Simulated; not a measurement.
# C$_{8}$H$_{14}$O$_{2}$ (SMILES CC(=O)OC1CCCCC1): what the fields show

```yaml
atoms:
  - { symbol: C, position_ang: [-0.6334, 1.0713, -3.6601] }
  - { symbol: C, position_ang: [0.0615, 0.3685, -2.5334] }
  - { symbol: O, position_ang: [1.1129, -0.2078, -2.6221] }
  - { symbol: O, position_ang: [-0.6497, 0.4604, -1.4027] }
  - { symbol: C, position_ang: [-0.0991, -0.1773, -0.2379] }
  - { symbol: C, position_ang: [-1.2369, -0.4575, 0.7158] }
  - { symbol: C, position_ang: [-0.7338, -1.2959, 1.8969] }
  - { symbol: C, position_ang: [0.7211, -0.9711, 2.2623] }
  - { symbol: C, position_ang: [1.0527, 0.4741, 1.9225] }
  - { symbol: C, position_ang: [0.9608, 0.7116, 0.4113] }
  - { symbol: H, position_ang: [-1.6183, 0.6291, -3.8217] }
  - { symbol: H, position_ang: [-0.0352, 0.9905, -4.5640] }
  - { symbol: H, position_ang: [-0.7871, 2.1213, -3.4044] }
  - { symbol: H, position_ang: [0.3529, -1.1172, -0.5662] }
  - { symbol: H, position_ang: [-1.6441, 0.4971, 1.0648] }
  - { symbol: H, position_ang: [-2.0456, -0.9712, 0.1915] }
  - { symbol: H, position_ang: [-1.3829, -1.1183, 2.7586] }
  - { symbol: H, position_ang: [-0.8228, -2.3598, 1.6600] }
  - { symbol: H, position_ang: [1.4017, -1.6288, 1.7105] }
  - { symbol: H, position_ang: [0.8964, -1.1720, 3.3221] }
  - { symbol: H, position_ang: [0.3533, 1.1321, 2.4495] }
  - { symbol: H, position_ang: [2.0501, 0.7398, 2.2804] }
  - { symbol: H, position_ang: [1.9230, 0.5266, -0.0706] }
  - { symbol: H, position_ang: [0.6973, 1.7543, 0.2102] }
```

Geometry: PBE0-D4/def2-TZVP.

Computed with RKS PBE0-D4/def2-TZVPP.

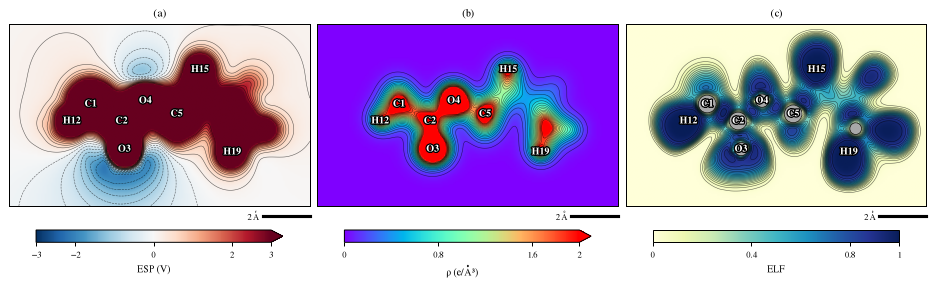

Figure 1. (a) electrostatic potential; (b) total electron density; (c) electron localisation function on the plane of atoms C1, C2 and O3. Grey discs cover the atomic cores in the ELF map.

Describe what can be read from this map.

Answer. The plane passes through C, O and H nuclei.
C–O (1.20 Å): ρ is about 3.4 e/Å³ halfway; the ELF peaks at about 0.85 between the atoms; a multiple bond.
C–C (1.50 Å): the density is about 1.8 e/Å³ at the midpoint; the ELF peaks at about 0.95 between the atoms: localised, covalent bonding.
C–H (1.09 Å): ρ is about 2 e/Å³ halfway; the ELF climbs to about 1 towards the hydrogen, as it does in any bond to H (a covalent bond by its length).
C–O (1.34 Å): the density is about 2.5 e/Å³ at the midpoint; the ELF peaks at about 0.85 between the atoms; a polar covalent bond.
The ELF also peaks beside O4, away from the bonds: lone-pair regions.
In this plane, outside the dense part of the molecule, the potential is most negative (−2.1 V) near O3.

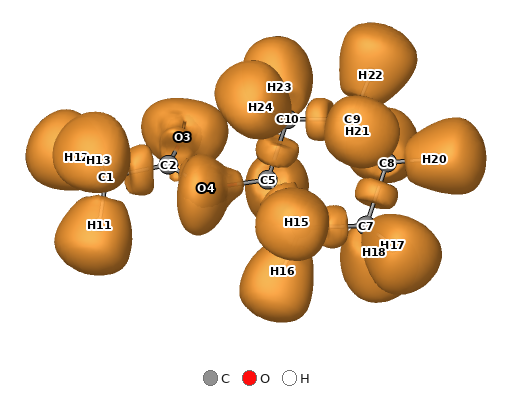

Figure 2. Isosurface of the ELF at 0.75 (orange), seen across its widest extent. Only the valence region is drawn (cores and ρ < 0.01 e/Å³ removed).

Where are the electrons localised?

Answer. At this value the surface marks out seven regions between bonded C–C atoms (shared pairs), 14 regions around hydrogen nuclei and two regions on O in which the atom's valence shell and bonds are merged.

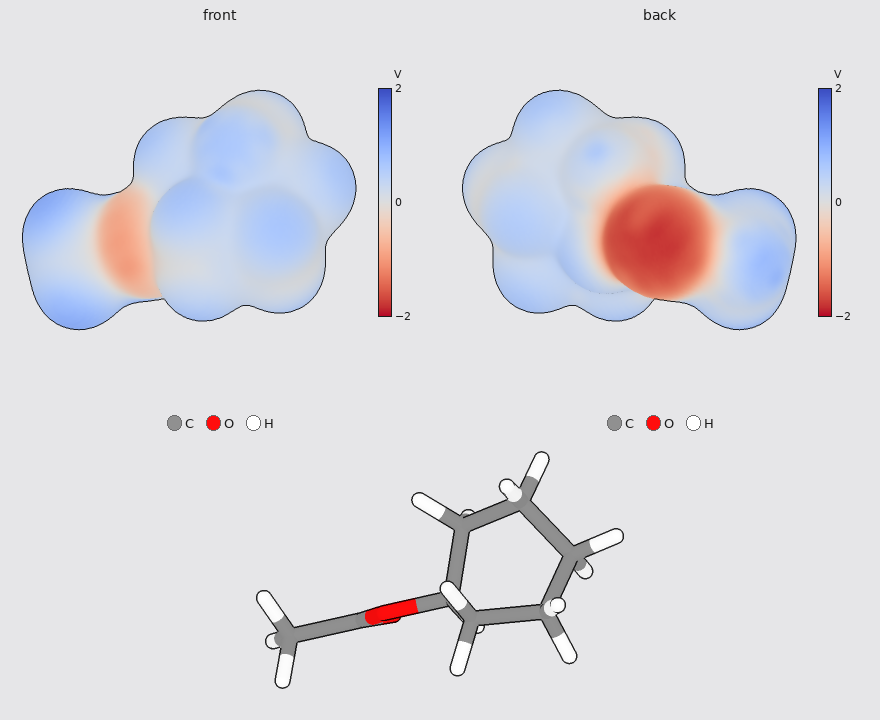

Figure 3. The electrostatic potential painted on the density surface at 0.002 e/bohr³, seen from the front and from behind; red is negative and blue positive. The bare structure is drawn below in the same view.

Where is the surface potential most negative and most positive?

Answer. The most negative region (about −1.8 V) lies over O3, the most positive (about +0.9 V) over H11 and H13. O3 is a likely acceptor of a hydrogen bond.

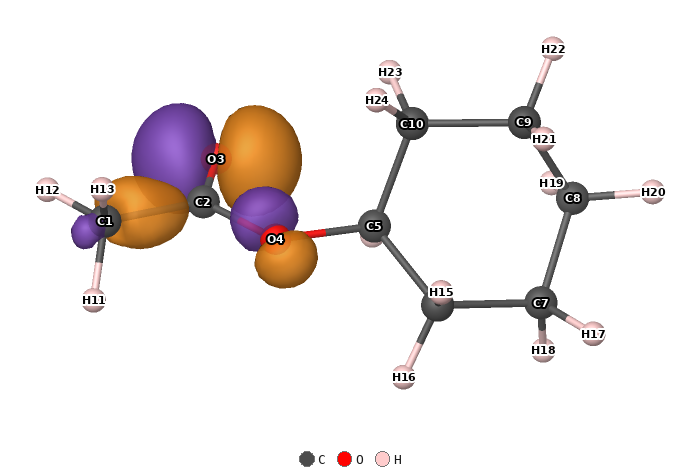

Figure 4. The HOMO at ±0.2 Å⁻³ᐟ² (orange and purple are the two phases), seen across its widest extent.

Describe this orbital and give its energy.

Answer. It lies mainly on O3 (about 60 %), O4 (about 10 %), C2 (about 10 %) and C1 (about 10 %). Its energy is −7.78 eV.

The PBE0-D4/def2-TZVPP single point behind this (24 atoms in its input) needed 2.1 s of wall time on one NVIDIA H100 GPU, with 4 threads of AMD EPYC 7R13. Launch command: `dft run in.yaml --threads 4 --pin off --events-out ev --progress --plain --max-ram 63488MiB --backend cuda --devices 0, --max-vram 37GiB`. The host and GPU were shared with other jobs. The program was a development build.
